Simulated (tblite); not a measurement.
**Run report: C2H4BrGeN3, geometry relaxation (part 2 of 2)**

The same run, continued: C2H4BrGeN3, SMILES [GeH3][n]1cc(Br)nn1; GFN2-xTB geometry optimisation, gas phase (tblite 0.8.0). It belongs to a series of runs on one base structure; here: SiMe3 replaced by GeH3.

Geometry of the input (Å):
```
Ge -1.9510  0.0856  -0.1445
N  -0.1344  -0.2601  -0.1708
C  0.8359  0.4435  0.4565
C  2.0186  -0.1340  0.0930
Br 3.7614  0.3997  0.6560
N  1.7542  -1.1792  -0.7222
N  0.4432  -1.2225  -0.8703
H  -2.3417  0.7339  1.2175
H  -2.3002  1.0629  -1.2944
H  -2.7465  -1.2368  -0.3300
H  0.6658  1.3096  1.0832
```

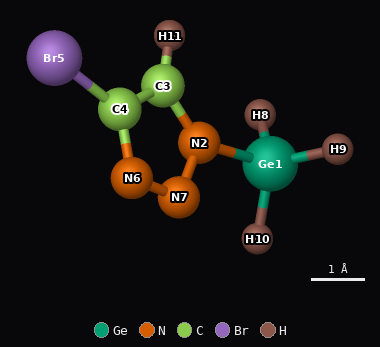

Figure 1. The geometry at step 27 of the log (ball-and-stick view, seen at a tilt; atoms are numbered from 1 in the order of the input).

### Trajectory as extended XYZ, continued
```
11
Properties=species:S:1:pos:R:3:forces:R:3 step=17 energy=-573.47743
Ge   -1.9934    0.0807   -0.1603    0.0270  -0.0730  -0.0360
N    -0.1652   -0.1861   -0.1127    0.0990   0.0580   0.0260
C     0.8202    0.5053    0.4921    0.1150   0.0440   0.0580
C     1.9801   -0.1309    0.1063    0.0220  -0.0380  -0.0900
Br    3.7514    0.2830    0.5597   -0.1240  -0.0290  -0.0190
N     1.6464   -1.1515   -0.7035    0.0160  -0.0820  -0.0230
N     0.3777   -1.1782   -0.8271   -0.0020   0.0140   0.0160
H    -2.2784    0.6947    1.1692   -0.0720   0.0050  -0.0090
H    -2.2388    1.0144   -1.2947   -0.0340   0.0420  -0.0070
H    -2.5373   -1.2786   -0.3755   -0.0250  -0.0350   0.0050
H     0.6427    1.3499    1.1207   -0.0220   0.0930   0.0780
11
Properties=species:S:1:pos:R:3:forces:R:3 step=18 energy=-573.48003
Ge   -1.9935    0.0814   -0.1590    0.0120  -0.0130  -0.0160
N    -0.1651   -0.1775   -0.1065    0.0830   0.0770   0.0380
C     0.8252    0.5093    0.4976    0.0650   0.0210   0.0180
C     1.9795   -0.1328    0.1069    0.0340  -0.0700  -0.1120
Br    3.7548    0.2712    0.5502   -0.1100  -0.0260  -0.0100
N     1.6381   -1.1521   -0.7025    0.0480  -0.0780  -0.0290
N     0.3695   -1.1730   -0.8242    0.0180   0.0820   0.0840
H    -2.3001    0.6943    1.1707   -0.0470  -0.0240  -0.0680
H    -2.2443    1.0085   -1.2996   -0.0250   0.0400   0.0180
H    -2.5120   -1.2833   -0.3841   -0.0600  -0.0780   0.0110
H     0.6531    1.3567    1.1247   -0.0190   0.0690   0.0670
11
Properties=species:S:1:pos:R:3:forces:R:3 step=19 energy=-573.48263
Ge   -1.9930    0.0812   -0.1582   -0.0050   0.0330  -0.0020
N    -0.1634   -0.1671   -0.0995    0.0420   0.0810   0.0440
C     0.8320    0.5143    0.5037    0.0150  -0.0010  -0.0300
C     1.9794   -0.1358    0.1055    0.0400  -0.0720  -0.0950
Br    3.7558    0.2588    0.5404   -0.0490  -0.0170   0.0040
N     1.6304   -1.1541   -0.7021    0.0470  -0.0440  -0.0240
N     0.3614   -1.1668   -0.8200    0.0200   0.1200   0.1250
H    -2.3221    0.6933    1.1705   -0.0230  -0.0500  -0.1150
H    -2.2500    1.0033   -1.3039   -0.0130   0.0340   0.0410
H    -2.4879   -1.2892   -0.3924   -0.0810  -0.1010   0.0170
H     0.6629    1.3648    1.1300    0.0070   0.0170   0.0340
11
Properties=species:S:1:pos:R:3:forces:R:3 step=20 energy=-573.48478
Ge   -1.9923    0.0807   -0.1581   -0.0190   0.0360  -0.0050
N    -0.1609   -0.1575   -0.0933   -0.0040   0.0660   0.0410
C     0.8386    0.5187    0.5083   -0.0100  -0.0050  -0.0580
C     1.9800   -0.1391    0.1026    0.0360  -0.0370  -0.0460
Br    3.7549    0.2489    0.5330    0.0340  -0.0060   0.0200
N     1.6249   -1.1567   -0.7021    0.0130   0.0030  -0.0080
N     0.3552   -1.1606   -0.8150    0.0000   0.1010   0.1120
H    -2.3398    0.6915    1.1677   -0.0080  -0.0590  -0.1240
H    -2.2548    1.0000   -1.3058   -0.0030   0.0310   0.0490
H    -2.4710   -1.2949   -0.3981   -0.0820  -0.0940   0.0230
H     0.6706    1.3714    1.1349    0.0430  -0.0350  -0.0030
11
Properties=species:S:1:pos:R:3:forces:R:3 step=21 energy=-573.48648
Ge   -1.9916    0.0801   -0.1585   -0.0300   0.0000  -0.0230
N    -0.1587   -0.1497   -0.0884   -0.0360   0.0410   0.0290
C     0.8440    0.5220    0.5105   -0.0060   0.0090  -0.0560
C     1.9813   -0.1418    0.0996    0.0290   0.0110   0.0060
Br    3.7543    0.2426    0.5288    0.0980   0.0020   0.0290
N     1.6216   -1.1586   -0.7025   -0.0310   0.0390   0.0080
N     0.3511   -1.1552   -0.8101   -0.0280   0.0440   0.0600
H    -2.3525    0.6891    1.1629   -0.0040  -0.0510  -0.0980
H    -2.2585    0.9985   -1.3055    0.0040   0.0320   0.0400
H    -2.4623   -1.2995   -0.4010   -0.0690  -0.0660   0.0280
H     0.6767    1.3752    1.1383    0.0720  -0.0610  -0.0240
11
Properties=species:S:1:pos:R:3:forces:R:3 step=22 energy=-573.48812
Ge   -1.9914    0.0794   -0.1593   -0.0400  -0.0530  -0.0470
N    -0.1572   -0.1423   -0.0837   -0.0490   0.0110   0.0140
C     0.8492    0.5249    0.5112    0.0130   0.0290  -0.0350
C     1.9832   -0.1441    0.0969    0.0170   0.0550   0.0450
Br    3.7556    0.2377    0.5261    0.1270   0.0030   0.0300
N     1.6185   -1.1598   -0.7028   -0.0650   0.0570   0.0200
N     0.3472   -1.1498   -0.8048   -0.0480  -0.0220  -0.0030
H    -2.3647    0.6859    1.1565   -0.0050  -0.0340  -0.0510
H    -2.2622    0.9978   -1.3041    0.0100   0.0370   0.0210
H    -2.4569   -1.3043   -0.4027   -0.0480  -0.0270   0.0310
H     0.6840    1.3773    1.1407    0.0890  -0.0540  -0.0250
11
Properties=species:S:1:pos:R:3:forces:R:3 step=23 energy=-573.48994
Ge   -1.9920    0.0779   -0.1609   -0.0480  -0.1020  -0.0650
N    -0.1564   -0.1334   -0.0779   -0.0440  -0.0190  -0.0030
C     0.8552    0.5286    0.5113    0.0280   0.0440  -0.0060
C     1.9859   -0.1459    0.0948   -0.0030   0.0820   0.0610
Br    3.7600    0.2317    0.5234    0.1160  -0.0050   0.0200
N     1.6137   -1.1601   -0.7027   -0.0750   0.0550   0.0280
N     0.3418   -1.1437   -0.7986   -0.0490  -0.0720  -0.0570
H    -2.3804    0.6816    1.1483   -0.0080  -0.0170   0.0010
H    -2.2668    0.9974   -1.3023    0.0150   0.0390  -0.0020
H    -2.4509   -1.3104   -0.4044   -0.0260   0.0130   0.0310
H     0.6950    1.3789    1.1431    0.0930  -0.0180  -0.0080
11
Properties=species:S:1:pos:R:3:forces:R:3 step=24 energy=-573.49172
Ge   -1.9939    0.0751   -0.1635   -0.0460  -0.1110  -0.0620
N    -0.1564   -0.1236   -0.0713   -0.0250  -0.0370  -0.0150
C     0.8618    0.5332    0.5114    0.0210   0.0430   0.0170
C     1.9888   -0.1468    0.0934   -0.0240   0.0770   0.0470
Br    3.7673    0.2242    0.5201    0.0620  -0.0190   0.0020
N     1.6069   -1.1594   -0.7021   -0.0470   0.0350   0.0270
N     0.3348   -1.1374   -0.7922   -0.0260  -0.0800  -0.0750
H    -2.3987    0.6767    1.1399   -0.0080  -0.0090   0.0350
H    -2.2716    0.9973   -1.3011    0.0200   0.0340  -0.0210
H    -2.4429   -1.3177   -0.4065   -0.0110   0.0350   0.0270
H     0.7093    1.3810    1.1459    0.0830   0.0320   0.0180
11
Properties=species:S:1:pos:R:3:forces:R:3 step=25 energy=-573.49290
Ge   -1.9964    0.0715   -0.1663   -0.0300  -0.0680  -0.0360
N    -0.1571   -0.1169   -0.0665   -0.0090  -0.0350  -0.0170
C     0.8662    0.5373    0.5117   -0.0080   0.0280   0.0240
C     1.9902   -0.1463    0.0931   -0.0320   0.0460   0.0180
Br    3.7740    0.2177    0.5171   -0.0010  -0.0310  -0.0160
N     1.6010   -1.1582   -0.7010    0.0020   0.0100   0.0170
N     0.3291   -1.1333   -0.7881    0.0080  -0.0440  -0.0500
H    -2.4116    0.6729    1.1347   -0.0060  -0.0140   0.0350
H    -2.2744    0.9979   -1.3012    0.0220   0.0190  -0.0250
H    -2.4363   -1.3234   -0.4080   -0.0120   0.0270   0.0170
H     0.7209    1.3835    1.1485    0.0650   0.0620   0.0310
11
Properties=species:S:1:pos:R:3:forces:R:3 step=26 energy=-573.49352
Ge   -1.9985    0.0688   -0.1683   -0.0110  -0.0120  -0.0100
N    -0.1580   -0.1145   -0.0646   -0.0020  -0.0210  -0.0110
C     0.8672    0.5396    0.5122   -0.0320   0.0110   0.0190
C     1.9900   -0.1451    0.0934   -0.0260   0.0160  -0.0030
Br    3.7771    0.2140    0.5153   -0.0380  -0.0340  -0.0230
N     1.5982   -1.1572   -0.7001    0.0340  -0.0020   0.0070
N     0.3265   -1.1321   -0.7870    0.0290  -0.0040  -0.0130
H    -2.4159    0.6709    1.1332   -0.0040  -0.0240   0.0180
H    -2.2745    0.9988   -1.3020    0.0210   0.0040  -0.0170
H    -2.4335   -1.3262   -0.4083   -0.0200   0.0050   0.0080
H     0.7268    1.3857    1.1503    0.0490   0.0600   0.0250
11
Properties=species:S:1:pos:R:3:forces:R:3 step=27 energy=-573.49394
Ge   -2.0001    0.0670   -0.1698    0.0060   0.0300   0.0090
N    -0.1588   -0.1140   -0.0640    0.0010  -0.0050  -0.0040
C     0.8668    0.5412    0.5130   -0.0390  -0.0010   0.0100
C     1.9892   -0.1437    0.0937   -0.0170  -0.0020  -0.0100
Br    3.7780    0.2112    0.5138   -0.0500  -0.0300  -0.0220
N     1.5972   -1.1565   -0.6994    0.0410   0.0000   0.0010
N     0.3258   -1.1318   -0.7869    0.0360   0.0220   0.0140
H    -2.4169    0.6694    1.1333   -0.0040  -0.0310   0.0010
H    -2.2735    0.9996   -1.3031    0.0180  -0.0090  -0.0080
H    -2.4325   -1.3279   -0.4083   -0.0270  -0.0120   0.0000
H     0.7303    1.3881    1.1517    0.0340   0.0400   0.0090
11
Properties=species:S:1:pos:R:3:forces:R:3 step=28 energy=-573.49430
Ge   -2.0013    0.0657   -0.1710    0.0180   0.0480   0.0200
N    -0.1594   -0.1137   -0.0636    0.0020   0.0080   0.0030
C     0.8659    0.5426    0.5138   -0.0300  -0.0080   0.0020
C     1.9881   -0.1425    0.0938   -0.0060  -0.0090  -0.0060
Br    3.7777    0.2084    0.5123   -0.0420  -0.0210  -0.0160
N     1.5972   -1.1559   -0.6987    0.0300   0.0070  -0.0020
N     0.3258   -1.1314   -0.7867    0.0270   0.0310   0.0270
H    -2.4178    0.6675    1.1332   -0.0040  -0.0330  -0.0090
H    -2.2723    1.0002   -1.3040    0.0150  -0.0170  -0.0020
H    -2.4326   -1.3292   -0.4081   -0.0290  -0.0180  -0.0050
H     0.7340    1.3909    1.1531    0.0190   0.0130  -0.0120
11
Properties=species:S:1:pos:R:3:forces:R:3 step=29 energy=-573.49457
Ge   -2.0017    0.0652   -0.1718    0.0180   0.0370   0.0200
N    -0.1596   -0.1129   -0.0630    0.0030   0.0140   0.0080
C     0.8654    0.5439    0.5147   -0.0080  -0.0080  -0.0010
C     1.9873   -0.1417    0.0937    0.0030  -0.0070   0.0030
Br    3.7768    0.2056    0.5107   -0.0200  -0.0100  -0.0070
N     1.5975   -1.1553   -0.6982    0.0080   0.0140  -0.0020
N     0.3261   -1.1306   -0.7861    0.0090   0.0230   0.0230
H    -2.4202    0.6651    1.1325   -0.0040  -0.0280  -0.0060
H    -2.2716    1.0002   -1.3045    0.0140  -0.0170  -0.0030
H    -2.4330   -1.3304   -0.4080   -0.0250  -0.0100  -0.0070
H     0.7383    1.3935    1.1540    0.0040  -0.0080  -0.0270
11
Properties=species:S:1:pos:R:3:forces:R:3 step=30 energy=-573.49471
Ge   -2.0015    0.0654   -0.1719    0.0100   0.0110   0.0110
N    -0.1595   -0.1118   -0.0623    0.0020   0.0120   0.0080
C     0.8655    0.5446    0.5151    0.0090  -0.0040   0.0010
C     1.9871   -0.1414    0.0937    0.0060  -0.0010   0.0080
Br    3.7762    0.2037    0.5097    0.0000  -0.0030   0.0000
N     1.5976   -1.1548   -0.6980   -0.0080   0.0130  -0.0020
N     0.3262   -1.1295   -0.7852   -0.0060   0.0100   0.0090
H    -2.4230    0.6630    1.1315   -0.0040  -0.0210   0.0050
H    -2.2715    0.9997   -1.3046    0.0130  -0.0130  -0.0070
H    -2.4334   -1.3311   -0.4081   -0.0170   0.0040  -0.0070
H     0.7417    1.3950    1.1542   -0.0060  -0.0090  -0.0270
11
Properties=species:S:1:pos:R:3:forces:R:3 step=31 energy=-573.49479
Ge   -2.0011    0.0657   -0.1717    0.0020  -0.0080   0.0030
N    -0.1593   -0.1108   -0.0616    0.0020   0.0070   0.0070
C     0.8661    0.5450    0.5154    0.0150   0.0000   0.0030
C     1.9872   -0.1414    0.0938    0.0060   0.0010   0.0070
Br    3.7761    0.2025    0.5090    0.0110   0.0010   0.0030
N     1.5973   -1.1544   -0.6980   -0.0130   0.0070  -0.0020
N     0.3259   -1.1287   -0.7845   -0.0120   0.0020  -0.0010
H    -2.4253    0.6615    1.1308   -0.0040  -0.0150   0.0140
H    -2.2715    0.9991   -1.3047    0.0140  -0.0090  -0.0100
H    -2.4335   -1.3313   -0.4084   -0.0120   0.0140  -0.0050
H     0.7436    1.3955    1.1539   -0.0090   0.0000  -0.0190
11
Properties=species:S:1:pos:R:3:forces:R:3 step=32 energy=-573.49485
Ge   -2.0008    0.0658   -0.1715   -0.0060  -0.0180  -0.0030
N    -0.1592   -0.1097   -0.0608    0.0020   0.0020   0.0060
C     0.8667    0.5453    0.5157    0.0150   0.0030   0.0040
C     1.9874   -0.1415    0.0940    0.0040   0.0000   0.0020
Br    3.7763    0.2014    0.5085    0.0170   0.0020   0.0050
N     1.5967   -1.1539   -0.6980   -0.0120  -0.0020  -0.0020
N     0.3253   -1.1277   -0.7838   -0.0120  -0.0020  -0.0070
H    -2.4275    0.6600    1.1306   -0.0030  -0.0100   0.0190
H    -2.2712    0.9983   -1.3050    0.0140  -0.0060  -0.0100
H    -2.4334   -1.3313   -0.4090   -0.0070   0.0190  -0.0040
H     0.7451    1.3961    1.1532   -0.0110   0.0110  -0.0070
11
Properties=species:S:1:pos:R:3:forces:R:3 step=33 energy=-573.49494
Ge   -2.0006    0.0658   -0.1712   -0.0120  -0.0210  -0.0080
N    -0.1591   -0.1082   -0.0596    0.0010  -0.0040   0.0030
C     0.8676    0.5457    0.5162    0.0100   0.0060   0.0030
C     1.9876   -0.1416    0.0943    0.0020  -0.0030  -0.0070
Br    3.7768    0.1998    0.5077    0.0200   0.0030   0.0060
N     1.5958   -1.1532   -0.6980   -0.0070  -0.0120  -0.0030
N     0.3243   -1.1265   -0.7829   -0.0090  -0.0030  -0.0110
H    -2.4297    0.6577    1.1310   -0.0030  -0.0050   0.0190
H    -2.2702    0.9971   -1.3059    0.0130  -0.0040  -0.0060
H    -2.4335   -1.3312   -0.4098   -0.0030   0.0190  -0.0030
H     0.7465    1.3972    1.1522   -0.0120   0.0240   0.0060
11
Properties=species:S:1:pos:R:3:forces:R:3 step=34 energy=-573.49504
Ge   -2.0007    0.0655   -0.1709   -0.0130  -0.0130  -0.0070
N    -0.1591   -0.1068   -0.0583    0.0000  -0.0080   0.0010
C     0.8684    0.5464    0.5169    0.0010   0.0070   0.0010
C     1.9878   -0.1415    0.0946    0.0000  -0.0050  -0.0140
Br    3.7776    0.1982    0.5069    0.0190   0.0030   0.0050
N     1.5946   -1.1526   -0.6980    0.0000  -0.0190  -0.0030
N     0.3232   -1.1252   -0.7823   -0.0040  -0.0020  -0.0090
H    -2.4314    0.6549    1.1321   -0.0030  -0.0020   0.0130
H    -2.2683    0.9958   -1.3072    0.0110  -0.0020   0.0010
H    -2.4342   -1.3308   -0.4107   -0.0010   0.0120  -0.0040
H     0.7474    1.3989    1.1510   -0.0100   0.0280   0.0150
11
Properties=species:S:1:pos:R:3:forces:R:3 step=35 energy=-573.49511
Ge   -2.0010    0.0651   -0.1709   -0.0080   0.0000  -0.0010
N    -0.1592   -0.1063   -0.0575   -0.0010  -0.0070  -0.0010
C     0.8688    0.5468    0.5174   -0.0050   0.0060  -0.0030
C     1.9878   -0.1415    0.0946   -0.0010  -0.0050  -0.0140
Br    3.7783    0.1972    0.5066    0.0120   0.0020   0.0040
N     1.5940   -1.1523   -0.6980    0.0040  -0.0170  -0.0010
N     0.3225   -1.1245   -0.7821    0.0010  -0.0010  -0.0030
H    -2.4316    0.6528    1.1335   -0.0030   0.0000   0.0040
H    -2.2661    0.9949   -1.3084    0.0080  -0.0010   0.0070
H    -2.4354   -1.3302   -0.4113   -0.0010   0.0020  -0.0050
H     0.7473    1.4006    1.1502   -0.0060   0.0200   0.0140
11
Properties=species:S:1:pos:R:3:forces:R:3 step=36 energy=-573.49514
Ge   -2.0012    0.0649   -0.1709   -0.0020   0.0060   0.0030
N    -0.1592   -0.1066   -0.0575   -0.0010  -0.0030  -0.0010
C     0.8687    0.5470    0.5175   -0.0050   0.0040  -0.0050
C     1.9878   -0.1414    0.0944   -0.0010  -0.0010  -0.0090
Br    3.7786    0.1973    0.5068    0.0040   0.0010   0.0010
N     1.5941   -1.1525   -0.6981    0.0030  -0.0080   0.0010
N     0.3226   -1.1246   -0.7823    0.0020  -0.0020   0.0020
H    -2.4309    0.6521    1.1343   -0.0030   0.0000  -0.0010
H    -2.2650    0.9948   -1.3086    0.0050   0.0000   0.0080
H    -2.4367   -1.3298   -0.4115   -0.0010  -0.0030  -0.0060
H     0.7466    1.4014    1.1500   -0.0020   0.0070   0.0060
```

### Summary

| quantity | value |
| --- | --- |
| outcome | converged |
| total energy | −573.4951 eV |
| hardware | 1 CPU thread, shared host |
| peak memory | 0.18 GiB |
